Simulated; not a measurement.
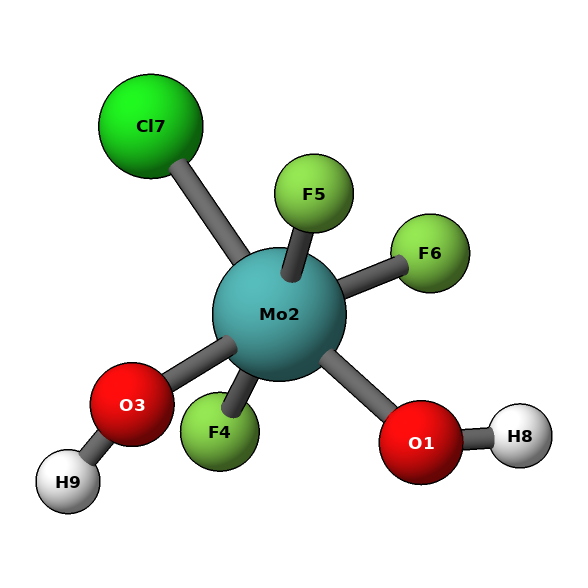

The questions are on Mulliken charges. The species is neutral and a spin singlet. The computed structure is the end point of a PBE0-D4/def2-TZVP optimisation. No frequency run is at hand to confirm it as a minimum. Properties computed with RKS PBE-D4/def2-TZVPP, core potentials on Mo.

List the Mulliken charges.

```json
{"atom": "O1", "value (e)": "−0.34"}
{"atom": "Mo2", "value (e)": "1.27"}
{"atom": "O3", "value (e)": "−0.33"}
{"atom": "F4", "value (e)": "−0.30"}
{"atom": "F5", "value (e)": "−0.27"}
{"atom": "F6", "value (e)": "−0.30"}
{"atom": "Cl7", "value (e)": "−0.19"}
{"atom": "H8", "value (e)": "0.23"}
{"atom": "H9", "value (e)": "0.24"}
```

Mulliken values depend strongly on the basis set and can even reverse the polarity of a bond.

The PBE-D4/def2-TZVPP single point behind this (9 atoms in its input) needed 16 s (wall time) on one NVIDIA H100 GPU, with 2 threads of AMD EPYC 7R13. The host and GPU were shared, so the time is rough. The program was a development build.
